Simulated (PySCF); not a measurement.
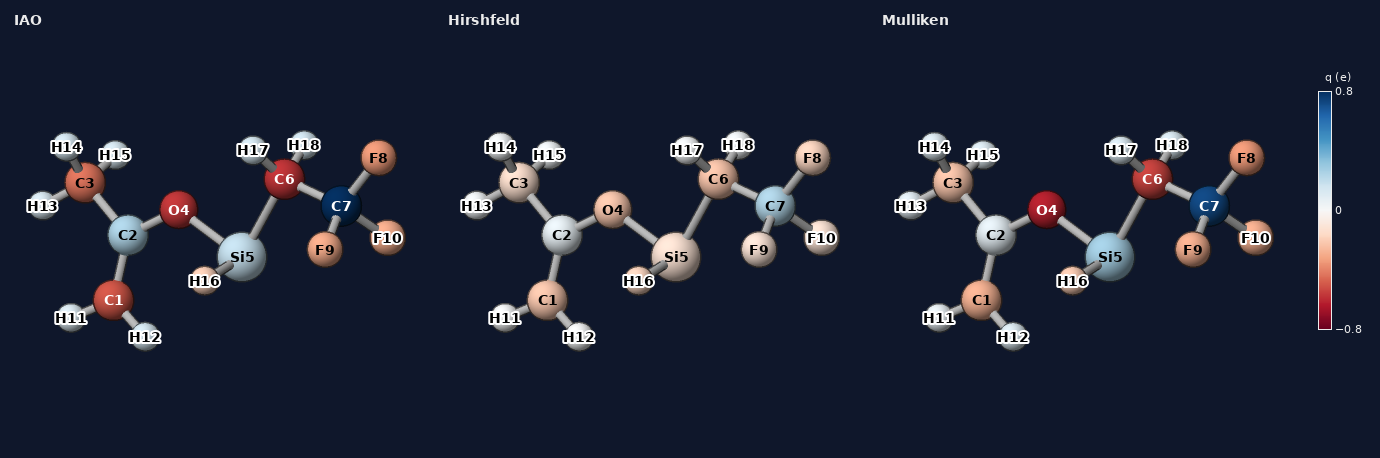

Atomic charges of one calculation by 3 schemes, on one colour scale. State: charge −1, singlet. The geometry was computed by an optimisation with GFN2-xTB. No frequency run is at hand to confirm it as a minimum. Method: PBE0/pcSseg-1 (PySCF 2.14.0).

Which scheme gives the most polar picture (largest mean size of the charges)?

Answer. The IAO charges are the largest in size here, and the Hirshfeld charges the smallest.

On which atom do the schemes disagree most?

Answer. On C7 (from 0.24 to 0.80 e).

List the charges (e), one line for each set of equivalent atoms.

| atom | IAO | Hirshfeld | Mulliken |
| --- | --- | --- | --- |
| C1 | −0.50 | −0.22 | −0.28 |
| C2 | 0.24 | 0.07 | 0.08 |
| C3 | −0.43 | −0.14 | −0.22 |
| O4 | −0.57 | −0.21 | −0.62 |
| Si5 | 0.19 | −0.11 | 0.27 |
| C6 | −0.57 | −0.22 | −0.54 |
| C7 | 0.80 | 0.24 | 0.72 |
| F8 | −0.34 | −0.17 | −0.34 |
| F9 | −0.30 | −0.11 | −0.29 |
| F10 | −0.29 | −0.12 | −0.28 |
| H11 | 0.12 | 0.01 | 0.06 |
| H12 | 0.15 | 0.01 | 0.11 |
| H13 | 0.13 | 0.03 | 0.08 |
| H14 | 0.14 | 0.03 | 0.10 |
| H15 | 0.14 | 0.03 | 0.10 |
| H16 | −0.19 | −0.17 | −0.20 |
| H17 | 0.14 | 0.02 | 0.12 |
| H18 | 0.15 | 0.03 | 0.12 |

The geometry is semi-empirical. Around Si such bond lengths and angles can be off by a tenth of an ångström or more and by several degrees, and values that hang on the shape move with them.

Cost: the PBE0/pcSseg-1 NMR shielding run behind this (18 atoms in its input) took 35 s of wall time on one thread of AMD EPYC 7R43, with a peak memory of 0.99 GiB. The host was shared, so the time is rough.
